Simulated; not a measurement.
**KTaO3 (001), cubic perovskite: biaxial strain and the free axis**

A thin film takes the in-plane lattice of its substrate and is free along the normal. How do the free axis and the stress follow the misfit? The strained cell has c along the film normal; unstrained it is a = 3.9842 Å, b = 3.9842 Å, c = 3.9842 Å, α = 90.00°, β = 90.00°, γ = 90.00°, with 5 atoms. The symmetry of the cell is held, so distortions that would lower it, which this phase may prefer, aren't tested.

Calculated with an electronic-structure code, PBEsol, PAW files of the set soft_1, cutoff 600 eV, Fermi–Dirac smearing 0.02 eV, k-mesh 7×7×7, no spin polarisation, no spin-orbit coupling.

Relaxed positions at 0 %:

```csv
atom,x,y,z
Ta,0.5000,0.5000,0.5000
K,0.0000,0.0000,0.0000
O,0.5000,0.5000,0.0000
O,0.5000,0.0000,0.5000
O,0.0000,0.5000,0.5000
```

```csv
ε∥ (%),a (Å),c (Å),ε⊥ (%),"σ (GPa, tension positive)"
−3,3.8647,4.0283,1.108,−18.16
−1,3.9443,3.9982,0.352,−5.37
0,3.9842,3.9842,0.000,0.00
1,4.0240,3.9708,−0.335,4.77
2,4.0639,3.9581,−0.654,9.00
3,4.1037,3.9461,−0.955,12.74
```

**Question.** Fit both responses and give the free strain and the stress at −2 %, a row left out above.

Least squares with y = y0 + y1 ε + y2 ε² (ε in %) gives ε⊥ = 0.000 + (−0.3438) ε + (0.0085) ε² and σ = −0.01 + (5.136) ε + (−0.301) ε² GPa. The linear terms put the ratio of free to applied strain at −0.344 and the biaxial modulus at 514 GPa.

At −2 % the free strain comes out as 0.722 %. The run itself gives 0.721 %, so the estimate misses by 0.001 %, a rounding's worth.

The stress comes out as −11.49 GPa. The run itself gives −11.39 GPa, so the estimate misses by 0.10 GPa; the fitted rows themselves lie up to 0.08 GPa off the law.

For a cubic crystal strained in (001), ε⊥/ε∥ = −R with R = 2C12/C11, the modulus is C11 + C12 − 2C12²/C11 = C11(1 + R/2 − R²/2), so C11 = 462 GPa and C12 = 79 GPa.

The negative ε² term means that the crystal stiffens in compression and softens in tension.

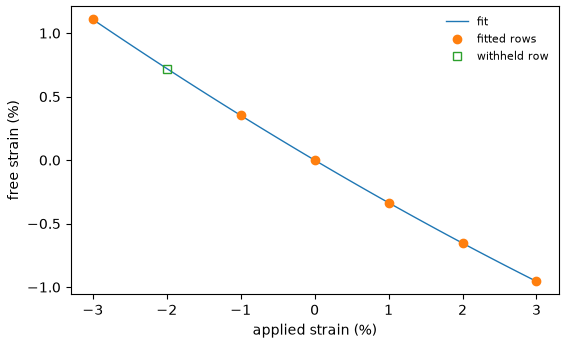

The fitted law, the rows behind it and the withheld row.

Wall times in the study that this comes from, which may hold more runs than are used here (PBEsol, KTaO3, 5 atoms, k-mesh 7×7×7, cutoff 600 eV), all on 4 threads of Intel Xeon Platinum 8488C (Sapphire Rapids), shared host:

| run | runs | wall time |
| --- | --- | --- |
| cell relaxation | 1 | 2.8 s |
| cell relaxation and bands | 7 | 4.5 to 9 s each |

[Logs are printed without paths, hosts, clocks, repeated set-up lines and the standing remarks that a program may print on its own settings, such as how far it seeks lower states.]
